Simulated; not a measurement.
# BiB (zincblende type): testing the settings of optics runs

Which of these optics inputs for BiB (zincblende type) end well? Each is run as it stands.

Computed with an electronic-structure code (plane waves, PAW; the settings change from run to run, as each input shows, unless a step's input says otherwise).

1 further run of the same task is left out (it didn't finish).

## Step 1: The starting structure

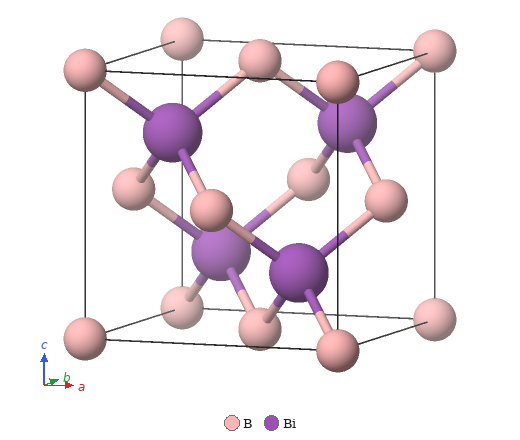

The starting structure, seen slightly off an axis (boron pink, bismuth purple). Atoms on the faces are drawn again on the opposite ones. The cell drawn here is the conventional one.

As a file:

```cif
data_structure
_symmetry_space_group_name_H-M 'P 1'
_symmetry_Int_Tables_number 1
_cell_length_a 3.8818
_cell_length_b 3.8818
_cell_length_c 3.8818
_cell_angle_alpha 60.000
_cell_angle_beta 60.000
_cell_angle_gamma 60.000
_cell_volume 41.36
loop_
_atom_site_label
_atom_site_type_symbol
_atom_site_fract_x
_atom_site_fract_y
_atom_site_fract_z
_atom_site_occupancy
B1 B 0.00000 0.00000 0.00000 1
Bi1 Bi 0.25000 0.25000 0.25000 1
```

Cell and atoms come from an earlier r2SCAN relaxation. No run includes spin-orbit coupling, which matters for Bi.

For scale, an earlier run with the standard settings (PBE, 6×6×6, gaussian width 0.1 eV, scissors 0 eV) gave ε∞ 19.17; tallest peak of ε₂: 31.2 at 4.30 eV.

## Step 2: Input 1

The input, input.yaml:

```yaml
crystal:
  lattice:
    - [0.0, 2.7448744688, 2.7448744688]
    - [2.7448744688, 0.0, 2.7448744688]
    - [2.7448744688, 2.7448744688, 0.0]
  atoms:
    - { symbol: B, position: [0.0, 0.0, 0.0] }
    - { symbol: Bi, position: [0.25, 0.25, 0.25] }
kpoints:
  mp_grid: { grid: [8, 8, 8] }
hamiltonian:
  xc: pbesol
scf:
  occupations: { method: fixed }
output:
  optics:
    e_range: [0, 6]
    de: 0.1
    sigma: 0.03
    scissors: 0
    scheme: fermi_dirac
    bands: { spectra_wanted_up_to: 6 }
```

Launch:

```sh
dft run input.yaml --threads 4 --pin off --max-ram 3686MiB --backend cpu --events-out ev --progress --plain --runs-dir out
```

What it wrote:

```text
Warning: RAYON_NUM_THREADS=4 ignored (pool sized by the plan → 4); use --threads N
Engine: dft, aarch64-unknown-linux-gnu
Pseudopotentials: kind: paw
Pseudopotential: B, paw, valence charge 3, recommended cutoff 420 eV (normal), B.paw
Pseudopotential: Bi, paw, valence charge 15, recommended cutoff 420 eV (normal), Bi.paw
Functional definition: PBEsol
  exchange = pbesol_x
  correlation = pbesol_c
Crystal: 2 atoms, lattice volume = 41.362 Å³
Basis set: ecut = 420 eV, 869 PW (Γ)
Bands: 13, of which v1, the nominal top of the filled ones, is band 9 counted from 1 (8 counted from 0)
Symmetry: 24 space group operations
Space group: F-43m (ITA 216), of the structure as read, at distance tolerance 3.5e-5 Å
k-points: 29 of 512 (time reversal used)
Non-local potential: B, projectors of the file, l = 0: 2, l = 1: 2, l = 2: 1
Non-local potential: Bi, projectors of the file, l = 0: 2, l = 1: 2, l = 2: 2, l = 3: 2
PAW form: soft (Blöchl's): semilocal exchange-correlation on the pseudo side does not see the compensation charge
PAW frozen core: B, regenerated for the run's functional, and the local potential with it (the file was generated under x = pbe(κ = 0.804, μ = 0.2195149727645171), c = pbe(β = 0.06672455060314922))
PAW frozen core: Bi, regenerated for the run's functional, and the local potential with it (the file was generated under x = pbe(κ = 0.804, μ = 0.2195149727645171), c = pbe(β = 0.06672455060314922))
PAW one-centre angular grid: B, 110 points (default); XC on 64 Gauss nodes
PAW one-centre angular grid: Bi, 590 points (default); XC on 64 Gauss nodes
Initial density: superposition of atomic densities (neutral atoms: chi_scale 0, normalization atom), corrected by the library's trained network
Initial wavefunctions: pseudopotential atomic-orbital guess
Functional: x = pbesol(κ = 0.804, μ = 0.12345679012345678), c = pbesol(β = 0.046)
SCF iter   1: F=—  HF=-12393.093873 eV  |F-HF|=—  |Δ(HF+E_count)|=         —  Δρ=6.37e-3  dr2=2.98e-2  ethr=1.77e-3  ⟨swp⟩=4.1  Hψ=1720  notcnv=0  defer=41
preconditioner: auto → none  [insulator: Δε(μ)=0.316 eV  Ē_g=19.659 eV  n_scr=14 (ndim 8)  ℏωp=24.5 eV  f_vac=0.009  ε∞_Penn≈2.6]
SCF iter   2: F=—  HF=-12393.086250 eV  |F-HF|=—  |Δ(HF+E_count)|=   7.62e-3  Δρ=2.09e-3  dr2=3.15e-3  ethr=1.65e-4  ⟨swp⟩=2.2  Hψ=734  notcnv=0  defer=51
SCF iter   3: F=—  HF=-12393.085368 eV  |F-HF|=—  |Δ(HF+E_count)|=   8.81e-4  Δρ=6.01e-4  dr2=1.74e-4  ethr=1.75e-5  ⟨swp⟩=2.2  Hψ=549  notcnv=0  defer=52
SCF iter   4: F=—  HF=-12393.085446 eV  |F-HF|=—  |Δ(HF+E_count)|=   7.79e-5  Δρ=1.58e-4  dr2=9.84e-6  ethr=9.67e-7  ⟨swp⟩=2.3  Hψ=541  notcnv=0  defer=51
SCF iter   5: F=—  HF=-12393.085481 eV  |F-HF|=—  |Δ(HF+E_count)|=   3.48e-5  Δρ=2.27e-5  dr2=2.16e-7  ethr=5.47e-8  ⟨swp⟩=2.7  Hψ=599  notcnv=0  defer=2
SCF iter   6: F=—  HF=-12393.085472 eV  |F-HF|=—  |Δ(HF+E_count)|=   9.54e-6  Δρ=3.91e-6  dr2=7.70e-9  ethr=1.20e-9  ⟨swp⟩=2.0  Hψ=638  notcnv=0
SCF iter   7: F=—  HF=-12393.085472 eV  |F-HF|=—  |Δ(HF+E_count)|=   1.37e-9  Δρ=4.65e-7  dr2=7.73e-11  ethr=4.28e-11  ⟨swp⟩=2.0  Hψ=637  notcnv=0
SCF iter   8: F=-12393.085472 eV  HF=-12393.085472 eV  |F-HF|=7.28e-12  |Δ(HF+E_count)|=  1.64e-11  Δρ=3.59e-8  dr2=3.15e-13  ethr=1.00e-12  ⟨swp⟩=4.8  Hψ=1412  notcnv=0
SCF 1 converged in 8 iterations: F = -12393.085472 eV  dr2 = 3.15e-13
NSCF: frozen V_eff on 29 k-points
Optics k sum: 0 of 29 k-points
[...]
output.optics: what the bands over the 16 summed would add to eps1, eps2 and the energy-loss function is held between a lower and an upper bound (7 Lanczos steps). eps1, eps2 and their loss function (loss_summed_bands) are given on every row as the summed bands alone make them. Along an axis, on a row where the two bounds hold the loss function to about 1 % of the greater of itself and 0.5 % of |1/eps|, its cell (loss_completed) is given, with the completed eps1 and eps2 that it is formed of (a cell that is left empty reads nan in the table and null in the record). The two bounds hold it so along every axis on all 61 rows up to 6.000 eV. The run works to bound the rows up to 6.000 eV and no higher ones: a peak of the loss function over that energy may be left empty with no warning. To have the run work for it, set output.optics.bands.spectra_wanted_up_to to a higher energy. perfect_screening_sum, loss_f_sum_n_eff and, beside carriers, perfect_screening_limit are those of loss_summed_bands: over the bounded function the two sums would run over rows that are not all bounded, and lack what the bands left out lay past the top of the energy grid. Bounded is said of the bands left out alone, which are those that the basis at basis.ecutwfc holds: it says nothing of that cutoff, of the k-point mesh, of what the sum inside its cells errs by (eps2_relative_error), of the factors of all_electron_strengths, nor of how far the SCF is converged. The bands left out are taken at the k-points, and what their mean over the points' cells stands off that by is in neither bound: the run's estimate of it, which the test of a row counts in, is 0.05 % of |eps| at the most among the values given; where the mean stood off by over 0.5 % the points' spread read 0.1 to 3 times that
SCF converged after 8 iterations
Free energy (F): -12393.085472 eV
Harris-Foulkes:  -12393.085472 eV  (|F-HF|=7.28e-12)
Internal energy: -12393.085472 eV  (E = F + TS)
E sigma→0 (E₀):  -12393.085472 eV
Fermi energy:    10.438377 eV
--- Per-component energies (eV) ---
  E_band       = -91.279202
  E_kinetic    = 348.030860
  E_local      = -1552.091800  (includes V_loc(G=0)·N_el)
  E_nonlocal   = 574.048364
  E_hartree    = 505.023315
  E_xc         = -179.510238
  E_vxc        = -179.017874  (∫ρ·V_xc dr)
  E_paw        = -10586.976998  (= ΣΔE_a)
  E_vpaw       = -292.294897  (= ΣTr[D̂ρ^β])
  E_aug_tail   = -0.000471  (compensation charges beyond the density's cutoff)
  E_ewald      = -1501.712966
  E_core_change = 0.104463  (= ΣΔE_core)
  E_smearing   = -0.000000  (= −TS)
  E_closure    = 0.000000  (closes the sum)
  Σ components = -12393.085472   (vs F -12393.085472, Δ=0.00e0)
--- Band table (eV; the first three rows and the last of 29) ---
  k-point 0: bands = ["-12.6551", "-12.6551", "-12.6551", "-12.5679", "-12.5679", "-3.7258", "10.4384", "10.4384", "10.4384", "10.7440", "13.2062", "13.2062", "13.2062"]
  k-point 1: bands = ["-12.6541", "-12.6490", "-12.6490", "-12.5676", "-12.5676", "-3.5259", "8.2630", "10.0701", "10.0701", "11.4571", "13.6489", "13.6489", "13.7795"]
  k-point 2: bands = ["-12.6520", "-12.6373", "-12.6373", "-12.5637", "-12.5637", "-2.9526", "5.7373", "9.4464", "9.4464", "11.1838", "14.3056", "14.3056", "15.1416"]
  k-point 28: bands = ["-12.6496", "-12.6165", "-12.5899", "-12.5668", "-12.5530", "-0.6947", "2.9536", "5.8476", "6.2521", "13.7487", "14.2706", "15.4633", "16.4027"]
```

Run time: 5.5 s. Hardware: 4 threads of Arm Neoverse V2, shared host; peak memory 0.5 GiB.

optics.tsv begins:

```
# eps_inf(xx yy zz) = 19.357908 19.357908 19.357908
# eps_inf_bands = all
# eps_inf_summed_bands(xx yy zz) = 19.124975 19.124975 19.124975
# eps_inf_completed(xx yy zz) = 19.357908 19.357908 19.357908
# eps2_relative_error = 0.0058
# eps_inf_relative_error = 0.0045
# f_sum_n_eff(xx yy zz) = 9.382867 9.382867 9.382867 of n_electrons = 18.000000
# n_bands = 16
# n_bands_set_by = photon_energy
# valid_up_to_ev = 9.055307
# least_direct_gap_ev = 3.056071e-1 at k(fractional) = 0.000000 0.000000 0.000000, k_point = 0, channel = 0, bands = 8 9 (counted from 0)
```

The dielectric function from optics.tsv (isotropic), one row in 2 (narrow peaks fall between the rows):

```
E (eV)  ε₂ xx   ε₁ xx
  0.00   0.00   19.12
  0.20   0.02   19.49
  0.40   1.22   20.20
  0.60   1.88   20.05
  0.80   2.36   20.43
  1.00   3.07   21.23
  1.20   4.33   22.45
  1.40   6.56   23.73
  1.60  10.04   24.16
  1.80  13.73   23.18
  2.00  18.88   20.16
  2.20  17.64   13.93
  2.40  15.38   12.35
  2.60  13.93   12.54
  2.80  15.26   14.35
  3.00  16.88   12.43
  3.20  17.21   11.27
  3.40  17.66   10.64
  3.60  18.56   10.33
  3.80  20.38   10.23
  4.00  24.41    9.79
  4.20  33.13    2.49
  4.40  22.88  -11.16
  4.60  15.89   -8.72
  4.80  13.79   -6.67
  5.00  12.36   -6.92
  5.20  10.80   -5.67
  5.40  11.14   -4.26
  5.60  13.06   -7.73
  5.80   9.33   -8.10
  6.00   7.73   -7.70
```

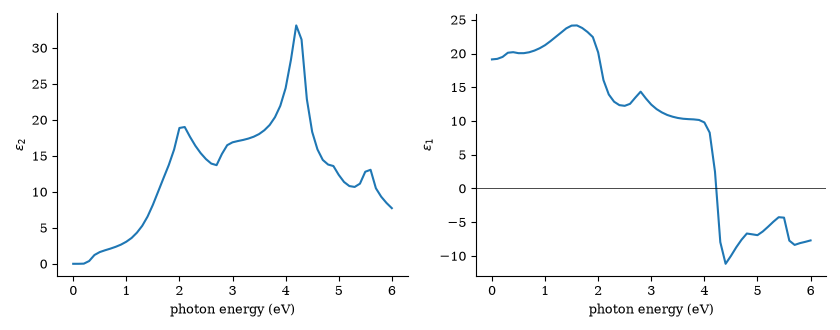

ε₂ and ε₁ against photon energy, from the bands summed.

Tallest peaks of ε₂: 19.0 at 2.10 eV, 33.1 at 4.20 eV, 13.1 at 5.60 eV.

## Step 3: Input 2

The input, input.yaml:

```yaml
crystal:
  lattice:
    - [0.0, 2.7448744688, 2.7448744688]
    - [2.7448744688, 0.0, 2.7448744688]
    - [2.7448744688, 2.7448744688, 0.0]
  atoms:
    - { symbol: B, position: [0.0, 0.0, 0.0] }
    - { symbol: Bi, position: [0.25, 0.25, 0.25] }
kpoints:
  mp_grid: { grid: [4, 4, 4] }
hamiltonian:
  xc: lda
scf:
  occupations: { method: fixed }
output:
  optics:
    e_range: [2, 10]
    de: 0.2
    sigma: 0.4
    scissors: 2.5
    scheme: fermi_dirac
    bands: auto
  write_density: true
  write_potential: true
  elf: true
  volumetric_format: npy
```

Launch:

```sh
dft run input.yaml --threads 4 --pin off --max-ram 3686MiB --backend cpu --events-out ev --progress --plain --runs-dir out
```

What it wrote:

```text
Warning: RAYON_NUM_THREADS=4 ignored (pool sized by the plan → 4); use --threads N
[... 4 set-up lines as earlier in the session ...]
Functional definition: SPW92
  exchange = slater_x
  correlation = pw_c
Crystal: 2 atoms, lattice volume = 41.362 Å³
Basis set: ecut = 420 eV, 869 PW (Γ)
Bands: 13, of which v1, the nominal top of the filled ones, is band 9 counted from 1 (8 counted from 0)
[... 2 set-up lines as earlier in the session ...]
k-points: 8 of 64 (time reversal used)
[... 9 set-up lines as earlier in the session ...]
Functional: x = slater, c = lda
SCF iter   1: F=—  HF=-12233.801350 eV  |F-HF|=—  |Δ(HF+E_count)|=         —  Δρ=6.23e-3  dr2=2.04e-2  ethr=1.77e-3  ⟨swp⟩=4.1  Hψ=478  notcnv=0  defer=9
preconditioner: auto → none  [insulator: Δε(μ)=0.343 eV  Ē_g=19.545 eV  n_scr=14 (ndim 8)  ℏωp=24.5 eV  f_vac=0.009  ε∞_Penn≈2.6]
SCF iter   2: F=—  HF=-12233.796279 eV  |F-HF|=—  |Δ(HF+E_count)|=   5.07e-3  Δρ=2.56e-3  dr2=2.90e-3  ethr=1.14e-4  ⟨swp⟩=2.1  Hψ=206  notcnv=0  defer=12
SCF iter   3: F=—  HF=-12233.795377 eV  |F-HF|=—  |Δ(HF+E_count)|=   9.02e-4  Δρ=1.10e-3  dr2=2.49e-4  ethr=1.61e-5  ⟨swp⟩=2.2  Hψ=160  notcnv=0  defer=12
SCF iter   4: F=—  HF=-12233.795348 eV  |F-HF|=—  |Δ(HF+E_count)|=   2.81e-5  Δρ=1.94e-4  dr2=1.09e-5  ethr=1.38e-6  ⟨swp⟩=1.4  Hψ=107  notcnv=0  defer=7
SCF iter   5: F=—  HF=-12233.795333 eV  |F-HF|=—  |Δ(HF+E_count)|=   1.53e-5  Δρ=1.93e-5  dr2=6.01e-8  ethr=6.06e-8  ⟨swp⟩=1.8  Hψ=112  notcnv=0  defer=1
SCF iter   6: F=—  HF=-12233.795344 eV  |F-HF|=—  |Δ(HF+E_count)|=   1.06e-5  Δρ=1.50e-6  dr2=4.23e-10  ethr=3.34e-10  ⟨swp⟩=2.4  Hψ=161  notcnv=0
SCF iter   7: F=—  HF=-12233.795344 eV  |F-HF|=—  |Δ(HF+E_count)|=  1.95e-10  Δρ=2.15e-7  dr2=2.36e-11  ethr=2.35e-12  ⟨swp⟩=2.2  Hψ=177  notcnv=0
SCF iter   8: F=-12233.795344 eV  HF=-12233.795344 eV  |F-HF|=3.64e-12  |Δ(HF+E_count)|=  4.37e-11  Δρ=5.11e-8  dr2=1.96e-12  ethr=1.00e-12  ⟨swp⟩=4.0  Hψ=372  notcnv=0
SCF 1 converged in 8 iterations: F = -12233.795344 eV  dr2 = 1.96e-12
NSCF: frozen V_eff on 8 k-points
Optics k sum: 0 of 8 k-points
[...]
NSCF: frozen V_eff on 1 k-points
output.optics: what the bands over the 44 summed would add to eps1, eps2 and the energy-loss function is held between a lower and an upper bound (5 Lanczos steps). eps1, eps2 and their loss function (loss_summed_bands) are given on every row as the summed bands alone make them. Along an axis, on a row where the two bounds hold the loss function to about 1 % of the greater of itself and 0.5 % of |1/eps|, its cell (loss_completed) is given, with the completed eps1 and eps2 that it is formed of (a cell that is left empty reads nan in the table and null in the record). The two bounds hold it so along every axis on all 41 rows up to 10.000 eV. The run works to bound the rows up to 31.918 eV and no higher ones: a peak of the loss function over that energy may be left empty with no warning. To have the run work for it, set output.optics.bands.spectra_wanted_up_to to a higher energy. perfect_screening_sum, loss_f_sum_n_eff and, beside carriers, perfect_screening_limit are those of loss_summed_bands: over the bounded function the two sums would run over rows that are not all bounded, and lack what the bands left out lay past the top of the energy grid. Bounded is said of the bands left out alone, which are those that the basis at basis.ecutwfc holds: it says nothing of that cutoff, of the k-point mesh, of what the sum inside its cells errs by (eps2_relative_error), of the factors of all_electron_strengths, nor of how far the SCF is converged. The bands left out are taken at the k-points, and what their mean over the points' cells stands off that by is in neither bound: the run's estimate of it, which the test of a row counts in, is 0.01 % of |eps| at the most among the values given; where the mean stood off by over 0.5 % the points' spread read 0.1 to 3 times that
SCF converged after 8 iterations
Free energy (F): -12233.795344 eV
Harris-Foulkes:  -12233.795344 eV  (|F-HF|=3.64e-12)
Internal energy: -12233.795344 eV  (E = F + TS)
E sigma→0 (E₀):  -12233.795344 eV
Fermi energy:    10.297348 eV
--- Per-component energies (eV) ---
  E_band       = -93.190839
  E_kinetic    = 349.911995
  E_local      = -1556.352915  (includes V_loc(G=0)·N_el)
  E_nonlocal   = 575.758710
  E_hartree    = 505.872882
  E_xc         = -179.832873
  E_vxc        = -179.579759  (∫ρ·V_xc dr)
  E_paw        = -10427.480590  (= ΣΔE_a)
  E_vpaw       = -294.674147  (= ΣTr[D̂ρ^β])
  E_aug_tail   = -0.000537  (compensation charges beyond the density's cutoff)
  E_ewald      = -1501.712966
  E_core_change = 0.040949  (= ΣΔE_core)
  E_smearing   = -0.000000  (= −TS)
  E_closure    = 0.000000  (closes the sum)
  Σ components = -12233.795344   (vs F -12233.795344, Δ=0.00e0)
--- Band table (eV; the first three rows and the last of 8) ---
  k-point 0: bands = ["-12.7586", "-12.7586", "-12.7586", "-12.6716", "-12.6716", "-3.8790", "10.2973", "10.2973", "10.2973", "10.6341", "13.0361", "13.0361", "13.0361"]
  k-point 1: bands = ["-12.7552", "-12.7407", "-12.7407", "-12.6674", "-12.6674", "-3.1130", "5.6201", "9.3045", "9.3045", "11.0545", "14.1354", "14.1354", "14.9696"]
  k-point 2: bands = ["-12.7527", "-12.7333", "-12.7333", "-12.6525", "-12.6525", "-1.8449", "2.6379", "8.6842", "8.6842", "10.7036", "14.4033", "14.4033", "16.1705"]
  k-point 7: bands = ["-12.7522", "-12.7201", "-12.6937", "-12.6702", "-12.6566", "-0.9089", "2.9082", "5.7055", "6.1188", "13.5712", "14.1191", "15.3160", "16.2555"]
```

Wall time 5.8 s (4 threads of Arm Neoverse V2, shared host); peak memory 0.4 GiB.

optics.tsv begins:

```
# eps_inf(xx yy zz) = 10.829037 10.829037 10.829037
# eps_inf_bands = all
# eps_inf_summed_bands(xx yy zz) = 10.806818 10.806818 10.806818
# eps_inf_completed(xx yy zz) = 10.829037 10.829037 10.829037
# eps2_relative_error = 0.0038
# eps_inf_relative_error = 0.0037
# f_sum_n_eff(xx yy zz) = 20.169811 20.169811 20.169811 of n_electrons = 18.000000
# n_bands = 44
# n_bands_set_by = photon_energy
# valid_up_to_ev = 39.434669
# least_direct_gap_ev = 3.367743e-1 at k(fractional) = 0.000000 0.000000 0.000000, k_point = 0, channel = 0, bands = 8 9 (counted from 0)
```

The dielectric function from optics.tsv (isotropic), one row in 3:

```tsv
E (eV)	ε₂ xx	ε₁ xx
2.00	0.31	12.69
2.60	1.14	14.37
3.20	3.29	16.38
3.80	7.29	17.60
4.40	12.19	16.19
5.00	15.30	12.81
5.60	17.37	9.62
6.20	19.55	5.40
6.80	19.40	-0.99
7.40	15.33	-5.56
8.00	11.26	-7.03
8.60	7.91	-7.31
9.20	5.24	-6.62
9.80	3.51	-5.52
```

Tallest peaks of ε₂: 20.0 at 6.40 eV.

[end of part 1 of 2]
